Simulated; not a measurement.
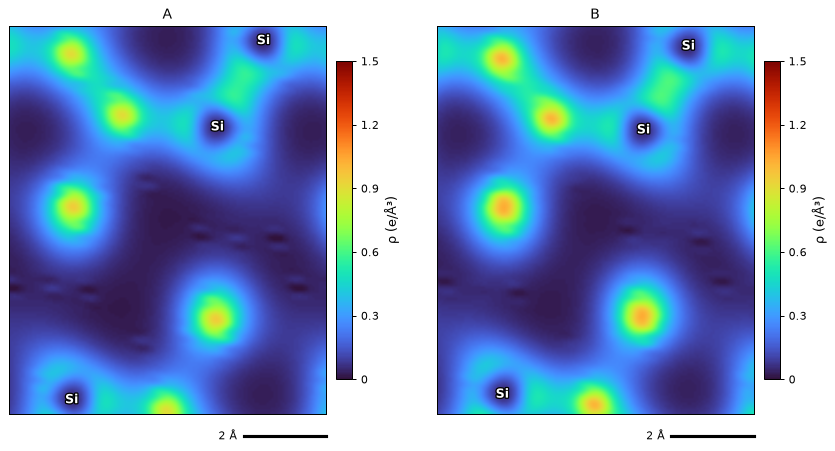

SiGe₆. The valence charge density (pseudo) of two cells that differ in size, on the (11̄0) plane of each (indices in the axes of the calculation cell), at one length scale and on one colour scale; one has 21.2 and the other 23.3 Å³ an atom.

Space group R-3; a generated structure, not necessarily the stable one.

Computed with an electronic-structure code, DFT PBE, scalar-relativistic, plane waves, PAW.

In a PAW calculation such maps are meaningful between the atoms, not at the nuclei.

The larger cell:

```yaml
crystal:
  lattice:
    - [5.34535, 3.08614, 3.29609]
    - [-5.34535, 3.08614, 3.29609]
    - [0.00000, -6.17228, 3.29609]
  atoms:
    - { symbol: Si, position: [0.12026, 0.12026, 0.12026] }
    - { symbol: Si, position: [0.87974, 0.87974, 0.87974] }
    - { symbol: Ge, position: [0.59216, 0.73300, 0.30535] }
    - { symbol: Ge, position: [0.84216, 0.98241, 0.56136] }
    - { symbol: Ge, position: [0.40784, 0.26700, 0.69465] }
    - { symbol: Ge, position: [0.15784, 0.01759, 0.43864] }
    - { symbol: Ge, position: [0.69465, 0.40784, 0.26700] }
    - { symbol: Ge, position: [0.43864, 0.15784, 0.01759] }
    - { symbol: Ge, position: [0.30535, 0.59216, 0.73300] }
    - { symbol: Ge, position: [0.56136, 0.84216, 0.98241] }
    - { symbol: Ge, position: [0.73300, 0.30535, 0.59216] }
    - { symbol: Ge, position: [0.98241, 0.56136, 0.84216] }
    - { symbol: Ge, position: [0.26700, 0.69465, 0.40784] }
    - { symbol: Ge, position: [0.01759, 0.43864, 0.15784] }
```

The smaller cell: a = 6.780 Å, b = 6.780 Å, c = 6.780 Å, α = 99.61°, β = 99.61°, γ = 99.61°.

Q: Which panel shows the smaller cell, and what does the compression change?

A: Panel B is the smaller cell, by 9 % in volume. From the larger cell to the smaller, the shortest Si–Si contact goes from 2.38 to 2.31 Å, and the density at its midpoint from 0.55 to 0.61 e/Å³; the pressure goes from 0.0 to 7 GPa.

Wall-clock times with 14 atoms in the input: PBE fixed-volume relaxation, 4.9 min; PBE single point, 8.7 min. They ran on one thread of Arm Neoverse V2. Launch command: `dft run input.yaml --threads 1 --pin off --max-ram 2560MiB --backend cpu --events-out ev --progress --plain --runs-dir out`. The times give a sense of scale, and aren't a controlled comparison. The hosts were shared with other jobs. The program was a development build.
